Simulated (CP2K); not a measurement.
# CH3BBrF (SMILES CB(F)Br) at AM1

Aim: the energy change on altering one bond length of CH3BBrF at AM1, from 2 runs. 

Program for the calculation: CP2K 2026.2.

3 further runs of the same task are left out: 3 set aside as unsound or not needed.

## Step 1: The system as given

The species is CH3BBrF (7 atoms), meant as a singlet with charge 0. SMILES: `CB(F)Br`. The shape is that of a PBE0-D4/def2-TZVP optimisation.

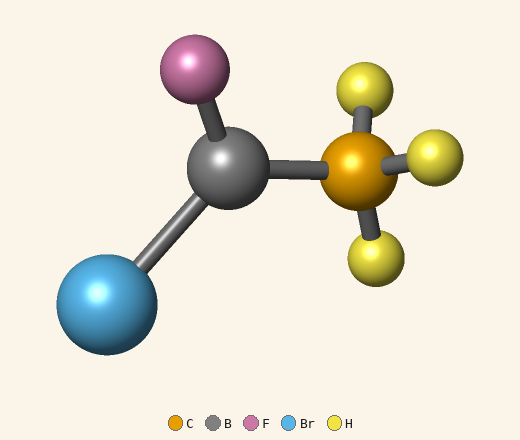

The structure, seen from a chosen angle (carbon amber, boron grey, fluorine pink, bromine blue, hydrogen yellow).

## Step 2: Energy and gradient at AM1

File job.inp:

```
&GLOBAL
    PROJECT_NAME job
    RUN_TYPE ENERGY_FORCE
    PRINT_LEVEL MEDIUM
&END

&FORCE_EVAL
    METHOD QUICKSTEP
    &DFT
        &QS
            METHOD AM1
            EPS_DEFAULT 1.0E-10
            &SE
                &COULOMB
                    CUTOFF [angstrom] 50
                    RC_RANGE [angstrom] 0
                &END
                &EXCHANGE
                    CUTOFF [angstrom] 50
                    RC_RANGE [angstrom] 0
                &END
            &END
        &END
        &POISSON
            PERIODIC NONE
            POISSON_SOLVER ANALYTIC
        &END
        ! self-consistent field
        &SCF
            SCF_GUESS ATOMIC
            EPS_SCF 1.0E-07
            MAX_SCF 80
            ADDED_MOS 8
            &DIAGONALIZATION
                ALGORITHM STANDARD
            &END
            &MIXING
                METHOD DIRECT_P_MIXING
                ALPHA 0.4
            &END
        &END
        ! extra output
        &PRINT
            &MOMENTS
                PERIODIC F
                REFERENCE COM
                MAX_MOMENT 1
            &END
            &MO ON
                ENERGIES T
                OCCUPATION_NUMBERS T
                NDIGITS 6
                &EACH
                    QS_SCF 0
                &END
                ADD_LAST NUMERIC
            &END
            &HIRSHFELD OFF
            &END
        &END
    &END
    ! structure
    &SUBSYS
        &CELL
            ABC 9.9 11.3 9.8
            PERIODIC NONE
        &END
        &COORD
            UNIT bohr
            C     -0.0570697     1.3859251    -0.1358713
            B      0.2507667    -1.5030882     0.2579476
            F      1.9333788    -2.3974955     1.8619472
            Br    -1.7455400    -3.9769286    -1.5097022
            H     -1.4798445     1.8889702    -1.5318120
            H     -0.5459419     2.2723957     1.6699510
            H      1.7600909     2.2017199    -0.6988207
        &END
        &TOPOLOGY
            &CENTER_COORDINATES
            &END
        &END
    &END
    &PRINT
        &FORCES ON
        &END
    &END
&END
```

Run with:

```sh
$ OMP_NUM_THREADS=1 cp2k.psmp job.inp > job.out
```

Output:

```text
CP2K| version string:                                       CP2K version 2026.2
[...]
 GLOBAL| Method name                                                        CP2K
[...]
 GLOBAL| Run type                                                   ENERGY_FORCE
[...]
 *** WARNING in qs_environment.F:2210 :: More added MOs requested than     ***
 *** available. The full set of unoccupied MOs will be used. Use           ***
 *** 'ADDED_MOS -1' to always use all available MOs and to get rid of this ***
[...]
                             - Atoms:                                          7
[...]
                             - Spherical basis functions:                     19
[...]
 Number of electrons:                                                         24
[...]
     1 P_Mix/Diag. 0.40E+00    0.0     0.74772731       -34.9744287950 -3.50E+01
[...]
    23 DIIS/Diag.  0.31E-07    0.0     0.00000007       -39.6949145796 -2.13E-14
  *** SCF run converged in    23 steps ***
  Core-core repulsion energy [eV]:                           1303.00610848047290
  Core Hamiltonian energy [eV]:                             -1768.68155617016009
  Two-electron integral energy [eV]:                        -1228.95622017972801
  Electronic energy [eV]:                                   -2383.15966626002410
  Total energy [eV]:                                        -1080.15355777955119
  Atomic reference energy [eV]:                              1075.37890472528420
  Heat of formation [kcal/mol]:                              -110.10612386233474
[...]
 SE_DIPOLE| Moment [Debye]         -0.42327241      -2.00824206      -0.32852105
 SE_DIPOLE| Derivative [a.u.]       0.00000000       0.00000000       0.00000000
 ENERGY| Total FORCE_EVAL ( QS ) energy [hartree]            -39.694914579630989
 FORCES| Atomic forces [hartree/bohr]
 FORCES|   Atom     x               y               z               |f|
 FORCES|      1  4.55469051E-03 -5.33603625E-03  4.81008146E-03   8.50619610E-03
 FORCES|      2  1.04343374E-02 -1.44659526E-02  1.02441376E-02   2.05689459E-02
 FORCES|      3 -7.29532138E-03  1.70182578E-02 -7.47282097E-03   1.99671197E-02
 FORCES|      4 -4.54348344E-03  6.04317308E-03 -4.46929906E-03   8.78281371E-03
 FORCES|      5 -1.15899229E-02 -2.94526102E-03 -1.13145124E-02   1.64626567E-02
 FORCES|      6 -5.52485884E-03  1.51754016E-04  1.41852081E-02   1.52239030E-02
 FORCES|      7  1.39645587E-02 -4.65935107E-04 -5.98279478E-03   1.51993364E-02
 FORCES| Sum    -3.60822483E-16 -2.49800181E-16 -8.88178420E-16
 FORCES| Total atomic force                                       9.90683552E-16
[...]
```

Run time: 0.2 s. Hardware: 1 thread of Arm Neoverse V2, shared host.

## Step 3: The distorted shape, same level

File qs.inp:

```
&FORCE_EVAL
  METHOD QUICKSTEP
  &DFT
    ! Quickstep
    &QS
      METHOD AM1
      EPS_DEFAULT 1.0E-10
      &SE
        &COULOMB
          CUTOFF [angstrom] 50
          RC_RANGE [angstrom] 0
        &END COULOMB
        &EXCHANGE
          CUTOFF [angstrom] 50
          RC_RANGE [angstrom] 0
        &END EXCHANGE
      &END SE
    &END QS
    &POISSON
      PERIODIC NONE
      POISSON_SOLVER ANALYTIC
    &END POISSON
    ! SCF settings
    &SCF
      SCF_GUESS ATOMIC
      EPS_SCF 1.0E-07
      MAX_SCF 80
      ADDED_MOS 8
      &DIAGONALIZATION
        ALGORITHM STANDARD
      &END DIAGONALIZATION
      &MIXING
        METHOD DIRECT_P_MIXING
        ALPHA 0.4
      &END MIXING
    &END SCF
    ! extra output
    &PRINT
      &MOMENTS
        PERIODIC F
        REFERENCE COM
        MAX_MOMENT 1
      &END MOMENTS
      &MO ON
        ENERGIES T
        OCCUPATION_NUMBERS T
        NDIGITS 6
        &EACH
          QS_SCF 0
        &END EACH
        ADD_LAST NUMERIC
      &END MO
      &HIRSHFELD OFF
      &END HIRSHFELD
    &END PRINT
  &END DFT
  &SUBSYS
    &CELL
      ABC 9.9 11.5 10
      PERIODIC NONE
    &END CELL
    &COORD
      UNIT bohr
      C      0.1140147     1.0756964    -0.7678354
      B      0.4218511    -1.8133169    -0.3740165
      F      2.1044633    -2.7077243     1.2299831
      Br    -1.5744556    -4.2871574    -2.1416663
      H     -1.3087601     1.5787415    -2.1637761
      H     -0.5459419     2.2723957     1.6699510
      H      1.9311754     1.8914911    -1.3307848
    &END COORD
    &TOPOLOGY
      &CENTER_COORDINATES
      &END CENTER_COORDINATES
    &END TOPOLOGY
  &END SUBSYS
  &PRINT
    &FORCES ON
    &END FORCES
  &END PRINT
&END FORCE_EVAL

&GLOBAL
  PROJECT_NAME qs
  RUN_TYPE ENERGY_FORCE
  PRINT_LEVEL MEDIUM
&END GLOBAL
```

Run with:

```sh
$ OMP_NUM_THREADS=1 cp2k.psmp -i qs.inp -o qs.out
```

Output:

```text
CP2K| version string:                                       CP2K version 2026.2
[...]
 GLOBAL| Method name                                                        CP2K
[...]
 GLOBAL| Run type                                                   ENERGY_FORCE
[...]
 *** WARNING in qs_environment.F:2210 :: More added MOs requested than     ***
 *** available. The full set of unoccupied MOs will be used. Use           ***
 *** 'ADDED_MOS -1' to always use all available MOs and to get rid of this ***
[...]
                             - Atoms:                                          7
[...]
                             - Spherical basis functions:                     19
[...]
 Number of electrons:                                                         24
[...]
     1 P_Mix/Diag. 0.40E+00    0.0     0.76577346       -35.0798901617 -3.51E+01
[...]
    23 DIIS/Diag.  0.36E-07    0.0     0.00000008       -39.6463976741 -7.11E-14
  *** SCF run converged in    23 steps ***
  Core-core repulsion energy [eV]:                           1287.66289023394802
  Core Hamiltonian energy [eV]:                             -1765.85958784912464
  Two-electron integral energy [eV]:                        -1201.27329604908095
  Electronic energy [eV]:                                   -2366.49623587366523
  Total energy [eV]:                                        -1078.83334563971721
  Atomic reference energy [eV]:                              1075.37890472528420
  Heat of formation [kcal/mol]:                               -79.66130625129941
[...]
 SE_DIPOLE| Moment [Debye]         -0.38272954      -2.12265604      -0.44154108
 SE_DIPOLE| Derivative [a.u.]       0.00000000       0.00000000       0.00000000
 ENERGY| Total FORCE_EVAL ( QS ) energy [hartree]            -39.646397674103738
 FORCES| Atomic forces [hartree/bohr]
 FORCES|   Atom     x               y               z               |f|
 FORCES|      1 -1.75909410E-02  3.21049970E-02  8.64309169E-02   9.38641328E-02
 FORCES|      2  8.20363344E-03 -6.10436789E-03  1.54426719E-02   1.85213127E-02
 FORCES|      3 -6.90145104E-03  1.65303369E-02 -7.34235605E-03   1.93595521E-02
 FORCES|      4 -4.54783431E-03  6.18030447E-03 -4.72089006E-03   9.00920436E-03
 FORCES|      5 -1.08808069E-02 -1.21757465E-04  2.92187810E-04   1.08854103E-02
 FORCES|      6  2.48274500E-02 -5.01355379E-02 -9.42875496E-02   1.09636292E-01
 FORCES|      7  6.88994979E-03  1.54602491E-03  4.18501913E-03   8.20828765E-03
 FORCES| Sum    -5.55111512E-16  2.22044605E-16  2.22044605E-16
 FORCES| Total atomic force                                       6.37774572E-16
[...]
```

Wall time 0.2 s (1 thread of Arm Neoverse V2, shared host).

## Step 4: Outcome

At AM1:

| quantity | value |
| --- | --- |
| first shape: total energy | -39.69491 Eh |
| first shape: dipole moment | 2.08 D |
| first shape: HOMO energy | -11.04 eV |
| first shape: LUMO energy | 0.28 eV |
| first shape: HOMO–LUMO gap | 11.32 eV |
| first shape: heat of formation at this unrelaxed shape | -110.1 kcal/mol |
| first shape: largest force on an atom | 1.058 eV/Å |
| distorted shape: total energy | -39.64640 Eh |
| distorted shape: dipole moment | 2.20 D |
| distorted shape: HOMO energy | -10.96 eV |
| distorted shape: LUMO energy | 0.28 eV |
| distorted shape: HOMO–LUMO gap | 11.24 eV |
| distorted shape: heat of formation at this unrelaxed shape | -79.7 kcal/mol |
| distorted shape: largest force on an atom | 5.638 eV/Å |
| energy change with the C1–H6 bond stretched from 1.096 to 1.479 Å | 1.320 eV |

With the C1–H6 bond stretched from 1.096 to 1.479 Å the energy rises by 1.32 eV (127 kJ/mol). The first shape isn't relaxed at this level, so the change isn't measured from a minimum. The largest force (first shape) is 1.06 eV/Å: the shape isn't a stationary point for this species at this level.
